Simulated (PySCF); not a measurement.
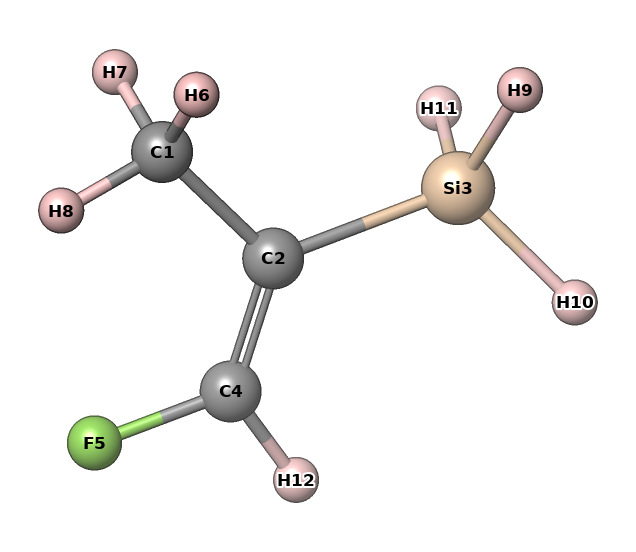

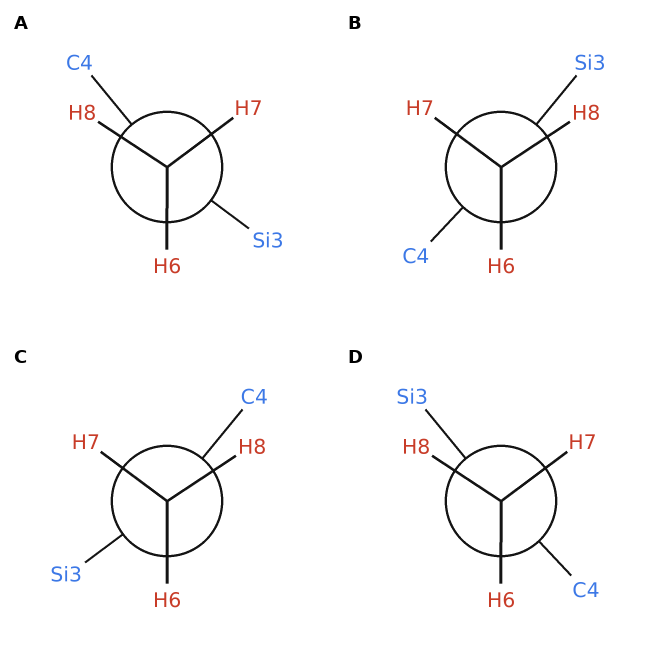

Atoms fade into the background with distance from the viewer. Bonds that would overlap in a projection are set slightly apart. Geometry: a frame of a GFN2-xTB molecular-dynamics simulation, not a minimum.

**Which Newman projection shows the view along C1–C2, with C1 in front?**

A. The torsion angle H6–C1–C2–Si3 is −53°, synclinal (gauche).

The PBE0/pcSseg-1 NMR shielding run behind this (12 atoms in its input) took 23 s of wall time on one thread (processor not recorded).
